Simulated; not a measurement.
# Run report: BNH₈O₃, molecular dynamics

- system: BNH₈O₃
- method: UKS BHLYP/STO-3G

It belongs to a series of runs on one base structure; here: dynamics from the start.

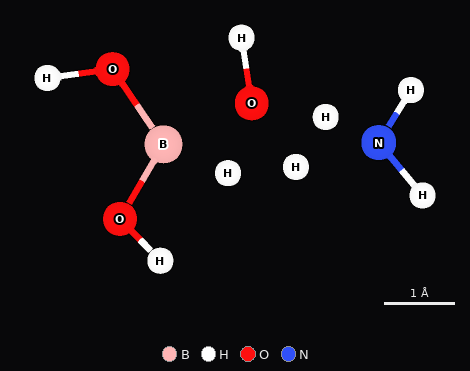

Figure 1. The structure as given in the input (ball-and-stick view, seen at a tilt). Bond lengths as drawn: B–O 1.37 Å, H–N 1.01 Å and H–O 0.95 to 0.96 Å.

## What the run reported

- outcome: refused by the program
- hardware: 1 CPU thread, shared host

## Diagnosis

The program refused the input: “YAML parse error: error: line 22 column 7: hamiltonian.xc: unknown variant `bhlyp`, expected one of `lda`, `lda-pw`, `pw92`, `pbe`, `pbesol`, `rpbe`, `revpbe`, `blyp`, `pbe0`, `revpbe0`, `b3lyp`, `b3lyp5`, `hse06`, `wpbeh`, `hiss`, `lc_wpbe`, `cam_b3lyp`, `hf`, `r2scan`, `r2scanh`, `r2scan0`, `r2scan50` --> …”

## Input
```yaml
crystal:
  periodic: [false, false, false]
  atoms:
    - { symbol: B, position_ang: [-1.0815, -0.2395, -0.3217] }
    - { symbol: H, position_ang: [0.1785, -1.0783, -0.3995] }
    - { symbol: O, position_ang: [-1.4375, 0.133, -1.596] }
    - { symbol: O, position_ang: [-2.0112, -0.7888, 0.5199] }
    - { symbol: H, position_ang: [0.914, 0.7701, 0.5469] }
    - { symbol: O, position_ang: [-0.3079, 1.1331, 0.4376] }
    - { symbol: H, position_ang: [1.091, -0.8426, -0.1151] }
    - { symbol: "N", position_ang: [1.9935, -0.0117, 0.4298] }
    - { symbol: H, position_ang: [-2.3494, -0.0741, -1.7924] }
    - { symbol: H, position_ang: [-1.7515, -0.815, 1.4376] }
    - { symbol: H, position_ang: [-0.3332, 1.8045, -0.2452] }
    - { symbol: H, position_ang: [2.3952, -0.3217, 1.2988] }
    - { symbol: H, position_ang: [2.7, 0.3312, -0.2007] }
magnetization:
  spin_polarized: true
basis:
  gaussian: { orbitals: STO-3G }
hamiltonian:
  xc: bhlyp
md:
  timestep: 0.5
  n_steps: 150
  ensemble: nve
  temperature: 600.0
  initial_velocities: maxwell_boltzmann
  seed: 786995
```

Command:
```bash
dft run input.yaml --threads 1 --pin off --max-ram 2048MiB --backend cpu --events-out ev --progress --plain --runs-dir out
```

## What the program printed
```
Error: YAML parse error: error: line 22 column 7: hamiltonian.xc: unknown variant `bhlyp`, expected one of `lda`, `lda-pw`, `pw92`, `pbe`, `pbesol`, `rpbe`, `revpbe`, `blyp`, `pbe0`, `revpbe0`, `b3lyp`, `b3lyp5`, `hse06`, `wpbeh`, `hiss`, `lc_wpbe`, `cam_b3lyp`, `hf`, `r2scan`, `r2scanh`, `r2scan0`, `r2scan50`
  --> <input>:22:7
   |
20 |   gaussian: { orbitals: STO-3G }
21 | hamiltonian:
22 |   xc: bhlyp
   |       ^ hamiltonian.xc: unknown variant `bhlyp`, expected one of `lda`, `lda-pw`, `pw92`, `pbe`, `pbesol`, `rpbe`, `revpbe`, `blyp`, `pbe0`, `revpbe0`, `b3lyp`, `b3lyp5`, `hse06`, `wpbeh`, `hiss`, `lc_wpbe`, `cam_b3lyp`, `hf`, `r2scan`, `r2scanh`, `r2scan0`, `r2scan50`
23 | md:
24 |   timestep: 0.5
   |
```

Timing: the BHLYP/STO-3G dynamics run behind this (13 atoms in its input) lasted 0.53 s of wall time on one thread (processor not recorded). The program was a development build.
